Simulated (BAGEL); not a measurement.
**One shape, several levels: doublet [B2H2OF2]+**

We compute a comparison of 3 runs (UHF/3-21G, ROHF/6-31G*, ROHF/cc-pVDZ) of doublet [B2H2OF2]+. 

The results are computed with BAGEL 1.2.2.

## Step 1: Starting point

[B2H2OF2]+ has 7 atoms, charge +1, and is taken as a doublet. As SMILES of the parent species, `BOB(F)F`. The shape is that of a GFN2-xTB optimisation. This is one conformer, not always the lowest. That shape belongs to the parent species and isn't relaxed for this state.

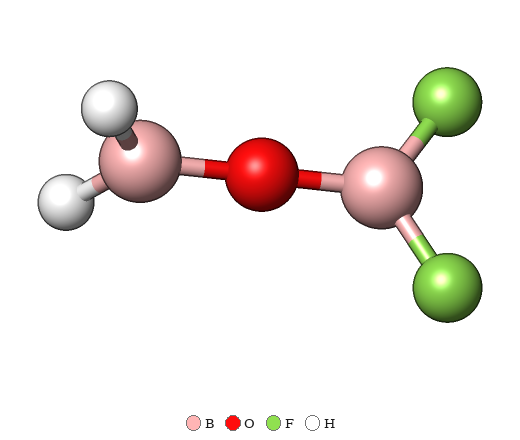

The structure, seen from a chosen angle (boron pink, oxygen red, fluorine green, hydrogen white).

## Step 2: A single-point energy at UHF/3-21G (density fitting with qzvpp-jkfit) (run 1)

Input file calc.json:

```json
{ "bagel" : [

{
  "title" : "molecule",
  "basis" : "3-21g",
  "df_basis" : "qzvpp-jkfit",
  "angstrom" : "true",
  "geometry" : [
    { "atom" : "B", "xyz" : [   -0.505170,    1.206810,    0.312310 ] },
    { "atom" : "O", "xyz" : [   -0.012080,    0.030090,    0.005910 ] },
    { "atom" : "B", "xyz" : [    0.472540,   -1.130780,   -0.292770 ] },
    { "atom" : "F", "xyz" : [   -0.297330,   -2.193530,   -0.489200 ] },
    { "atom" : "F", "xyz" : [    1.776020,   -1.343350,   -0.425070 ] },
    { "atom" : "H", "xyz" : [   -0.651450,    1.482430,    1.445270 ] },
    { "atom" : "H", "xyz" : [   -0.782520,    1.948330,   -0.556450 ] }
  ]
},
{ "title" : "uhf", "charge" : 1, "nopen" : 1 },
{ "title" : "print", "file" : "orbitals.molden", "orbitals" : "true" }

]}
```

Started as:

```sh
$ BAGEL_NUM_THREADS=1 BAGEL calc.json > calc.out
```

The program printed:

```text
* using 1 threads per process

  ===============================================================
  ===============================================================

  *** Geometry ***

[... 23 lines left out ...]
      * DIIS with orbital gradients will be used.

  === UHF iteration (3-21g) ===
      0       -322.09712390          0.06343651           0.05
      1       -322.25827018          0.03617670           0.05
      2       -322.29094466          0.02038241           0.05
[... 18 lines of this table left out ...]
     21       -322.30709895          0.00000001           0.05
    * SCF iteration converged.

    * S^2 (UHF) is 0.7778

    * Permanent dipole moment:
           (    1.462085,    -3.491234,    -0.903769) a.u.

    * METHOD: UHF                                  1.12

    * METHOD: PRINT                                0.00

  ===============================================================
```

Run time: 1.4 s. Hardware: 1 thread of Arm Neoverse V2, shared host.

## Step 3: A single-point energy at ROHF/6-31G(d) (density fitting with qzvpp-jkfit, spherical functions) (run 2)

Input file hf.json:

```json
{ "bagel" : [

{
  "title" : "molecule",
  "basis" : "6-31gs.json",
  "df_basis" : "qzvpp-jkfit",
  "angstrom" : true,
  "geometry" : [
    { "atom" : "B", "xyz" : [      -0.505170,       1.206810,       0.312310 ] },
    { "atom" : "O", "xyz" : [      -0.012080,       0.030090,       0.005910 ] },
    { "atom" : "B", "xyz" : [       0.472540,      -1.130780,      -0.292770 ] },
    { "atom" : "F", "xyz" : [      -0.297330,      -2.193530,      -0.489200 ] },
    { "atom" : "F", "xyz" : [       1.776020,      -1.343350,      -0.425070 ] },
    { "atom" : "H", "xyz" : [      -0.651450,       1.482430,       1.445270 ] },
    { "atom" : "H", "xyz" : [      -0.782520,       1.948330,      -0.556450 ] }
  ]
},

{
  "title" : "rohf",
  "charge" : 1,
  "nopen" : 1
},

{
  "title" : "print",
  "file" : "orbitals.molden",
  "orbitals" : true
}

]}
```

The basis set 6-31G* is read from a file made from the Basis Set Exchange's data (not shown).

Started as:

```sh
$ BAGEL_NUM_THREADS=1 BAGEL hf.json > hf.out
```

The program printed:

```text
* using 1 threads per process

  ===============================================================
  ===============================================================

  *** Geometry ***

[... 23 lines left out ...]
      * DIIS with orbital gradients will be used.

  === ROHF iteration (6-31gs.json) ===
      0       -323.77510122          0.05124422           0.08
      1       -323.95906324          0.03211221           0.08
      2       -324.01003802          0.01923466           0.08
[... 20 lines of this table left out ...]
     23       -324.04240767          0.00000001           0.08
    * SCF iteration converged.

    * S^2 (ROHF) is 0.7500

    * Permanent dipole moment:
           (    1.441483,    -3.442341,    -0.890887) a.u.

    * METHOD: ROHF                                 1.97

    * METHOD: PRINT                                0.01

  ===============================================================
```

It took 2.3 s on 1 thread of Arm Neoverse V2, shared host; peak memory 0.091 GiB.

## Step 4: The energy at ROHF/cc-pVDZ (density fitting with qzvpp-jkfit) (run 3)

Input file input.json:

```json
{ "bagel" : [

{
  "title" : "molecule",
  "basis" : "cc-pvdz.json",
  "df_basis" : "qzvpp-jkfit",
  "angstrom" : true,
  "geometry" : [
    { "atom" : "B", "xyz" : [   -0.505170,    1.206810,    0.312310 ] },
    { "atom" : "O", "xyz" : [   -0.012080,    0.030090,    0.005910 ] },
    { "atom" : "B", "xyz" : [    0.472540,   -1.130780,   -0.292770 ] },
    { "atom" : "F", "xyz" : [   -0.297330,   -2.193530,   -0.489200 ] },
    { "atom" : "F", "xyz" : [    1.776020,   -1.343350,   -0.425070 ] },
    { "atom" : "H", "xyz" : [   -0.651450,    1.482430,    1.445270 ] },
    { "atom" : "H", "xyz" : [   -0.782520,    1.948330,   -0.556450 ] }
  ]
},
{ "title" : "rohf", "charge" : 1, "nopen" : 1 },
{ "title" : "print", "file" : "orbitals.molden", "orbitals" : true }

]}
```

The basis set cc-pVDZ is read from a file made from the Basis Set Exchange's data (not shown).

Started as:

```sh
$ BAGEL_NUM_THREADS=1 BAGEL input.json > input.out
```

The program printed:

```text
* using 1 threads per process

  ===============================================================
  ===============================================================

  *** Geometry ***

[... 23 lines left out ...]
      * DIIS with orbital gradients will be used.

  === ROHF iteration (cc-pvdz.json) ===
      0       -323.76783043          0.03665006           0.09
      1       -323.95719187          0.02483291           0.09
      2       -324.01333144          0.01474581           0.09
[... 18 lines of this table left out ...]
     21       -324.05099532          0.00000001           0.08
    * SCF iteration converged.

    * S^2 (ROHF) is 0.7500

    * Permanent dipole moment:
           (    1.486786,    -3.550699,    -0.918946) a.u.

    * METHOD: ROHF                                 1.98

    * METHOD: PRINT                                0.01

  ===============================================================
```

Run time: 2.3 s. Hardware: 1 thread of Arm Neoverse V2, shared host; peak memory 0.096 GiB.

## Step 5: All runs side by side

```tsv
run	level	energy (Eh)	⟨S²⟩	wall time
1	UHF/3-21G (density fitting with qzvpp-jkfit)	-322.307099	0.778	1.4 s
2	ROHF/6-31G* (density fitting with qzvpp-jkfit, spherical functions)	-324.042408	0.750	2.3 s
3	ROHF/cc-pVDZ (density fitting with qzvpp-jkfit)	-324.050995	0.750	2.3 s
```

## Step 6: Summary of results

| quantity | value |
| --- | --- |
| run 3: total energy | -324.05100 Eh |
| run 3: ⟨S²⟩ | 0.750 |

What this shows: Over the runs the total energy spans 47.454 eV. All runs together took 6 s, the longest 2.3 s.
